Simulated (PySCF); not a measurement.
**Run report: C$_{4}$H$_{5}$N$_{3}$Si, NMR shielding calculation**

- system: C$_{4}$H$_{5}$N$_{3}$Si
- method: GIAO PBE0/pcSseg-1 NMR shielding, non-relativistic, gas phase (PySCF 2.14.0)

The geometry comes from this level: B3LYP-D3(BJ)/def2-SVP. Figures and captions count atoms from 1; the log counts them from 0 in places.

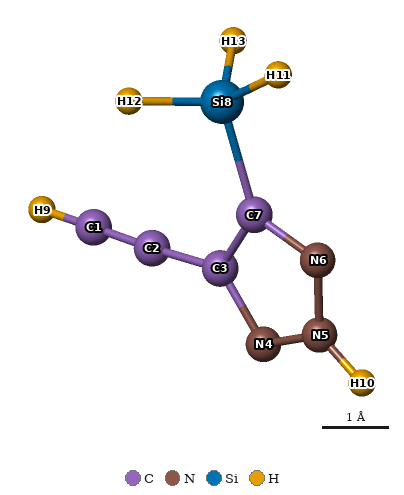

The input geometry (ball-and-stick view, seen at a tilt; atoms are numbered from 1 in the order of the input). Bond lengths as drawn: C–C 1.21 to 1.43 Å, C–H 1.07 Å, C–N 1.34 Å, C–Si 1.88 Å, H–N 1.02 Å, H–Si 1.49 Å and N–N 1.32 Å.

## Input
```
{"job": {"kind": "nmr", "xc": "PBE0", "basis": "pcSseg-1", "pop": false}, "charge": 0, "multiplicity": 1}
C     -2.108713    -2.042980    -0.198500
C     -1.000602    -1.554747    -0.133144
C      0.267577    -0.916063    -0.052881
N      1.434092    -1.577645    -0.060436
N      2.327779    -0.611156     0.029823
N      1.867932     0.627746     0.096413
C      0.537102     0.486733     0.046583
Si    -0.655607     1.937091     0.104766
H     -3.084462    -2.487183    -0.256941
H      3.322737    -0.811702     0.046931
H      0.132672     3.194271     0.196833
H     -1.550239     1.807269     1.289211
H     -1.494657     1.948853    -1.126386
```

The first line tells a small driver script what to run in PySCF; the rest is the geometry in Å.

Run as:
```bash
OMP_NUM_THREADS=1 python <driver script> task.json out
```

## The program's output
```
coarse grid: 12256 points
cycle   1  E = -608.4327197389  dE =  1.377e+00  |g| = 4.917e-01  |ddm| = 3.727e+00
cycle   2  E = -608.3693389626  dE =  6.338e-02  |g| = 7.416e-01  |ddm| = 1.111e+00
cycle   3  E = -608.4870825251  dE = -1.177e-01  |g| = 1.250e-01  |ddm| = 6.480e-01
cycle   4  E = -608.4898302106  dE = -2.748e-03  |g| = 5.818e-02  |ddm| = 1.490e-01
cycle   5  E = -608.4905462532  dE = -7.160e-04  |g| = 1.787e-02  |ddm| = 5.525e-02
cycle   6  E = -608.4906066934  dE = -6.044e-05  |g| = 6.266e-03  |ddm| = 1.734e-02
cycle   7  E = -608.4906143533  dE = -7.660e-06  |g| = 2.520e-03  |ddm| = 5.839e-03
final grid: 116600 points
cycle   8  E = -608.5343696909  dE = -2.293e-05  |g| = 6.943e-03  |ddm| = 6.541e-02
cycle   9  E = -608.5343440757  dE =  2.562e-05  |g| = 1.221e-02  |ddm| = 1.628e-02
cycle  10  E = -608.5343806914  dE = -3.662e-05  |g| = 2.096e-03  |ddm| = 9.984e-03
cycle  11  E = -608.5343816495  dE = -9.581e-07  |g| = 5.841e-04  |ddm| = 1.755e-03
cycle  12  E = -608.5343817219  dE = -7.245e-08  |g| = 2.051e-04  |ddm| = 6.457e-04
cycle  13  E = -608.5343817311  dE = -9.211e-09  |g| = 5.462e-05  |ddm| = 1.922e-04
cycle  14  E = -608.5343817317  dE = -5.339e-10  |g| = 2.256e-05  |ddm| = 5.528e-05
```

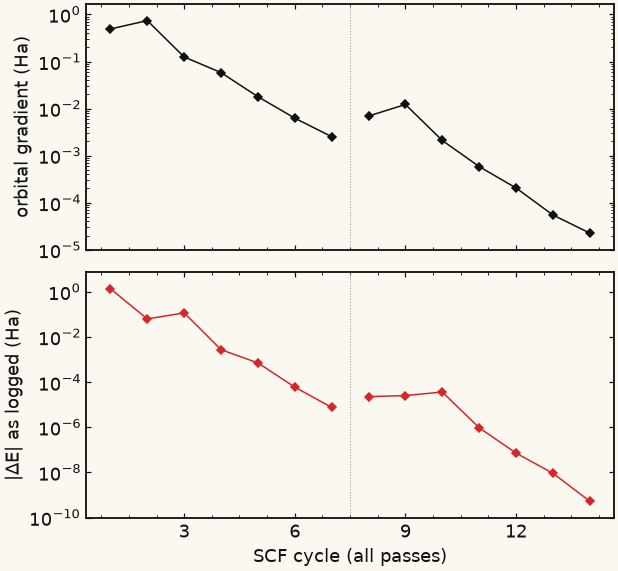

Convergence of the self-consistent field: orbital gradient and size of the energy change against the SCF cycle. The dotted line marks the change from a coarse to the final integration grid. The first 7 cycles use a coarse grid, the final grid takes over at cycle 8, and the field converges after 14 cycles in all.

```
converged SCF energy = -608.5343817317

GIAO shielding tensors (ppm)
atom      isotropic    diamagn.    paramagn.     s11        s22        s33       span
  0 C       91.008     260.793    -169.785     22.679     43.944    206.401    183.722
  1 C      107.256     247.588    -140.332     11.679     12.353    297.737    286.058
  2 C       40.713     246.079    -205.366    -42.099     46.099    118.140    160.239
  3 N     -110.452     326.614    -437.065   -371.856   -141.325    181.826    553.681
  4 N       -6.530     326.517    -333.047   -130.522     33.674     77.258    207.780
  5 N     -117.328     325.470    -442.798   -366.055   -153.277    167.350    533.405
  6 C       35.833     252.410    -216.578    -36.743      9.592    134.648    171.391
  7 Si     431.353     879.059    -447.707    412.144    426.065    455.849     43.705
  8 H       27.809      33.018      -5.210     23.566     24.382     35.478     11.911
  9 H       20.502      31.287     -10.784     14.900     22.687     23.920      9.020
 10 H       26.727      27.462      -0.735     22.934     25.532     31.716      8.782
 11 H       26.728      27.789      -1.061     23.348     25.496     31.341      7.992
 12 H       26.725      27.797      -1.072     23.323     25.540     31.312      7.989
```

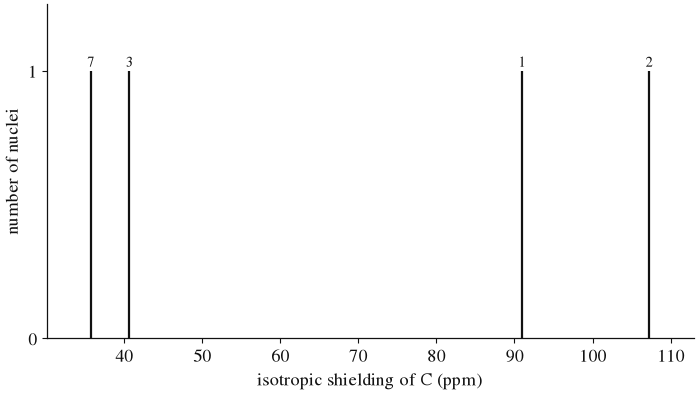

Isotropic shieldings of the carbon nuclei in this fixed geometry, labelled by atom number; shielding grows to the right, so chemical shift grows to the left. The least shielded is C7 (35.8 ppm), the most shielded C2 (107.3 ppm).

## Results in brief

```tsv
quantity	value
outcome	converged
total energy	−608.534382 hartree
HOMO	−7.45 eV
LUMO	−0.94 eV
dipole moment	0.25 D
isotropic shielding, C	35.8 to 107.3 ppm
isotropic shielding, N	−117.3 to −6.5 ppm
isotropic shielding, Si	431.4 ppm
isotropic shielding, H	20.5 to 27.8 ppm
hardware	1 CPU thread, shared host
wall time	16 s
peak memory	0.77 GiB
```

Hardware used: one thread of Arm Neoverse V1. The machine was shared with other jobs.
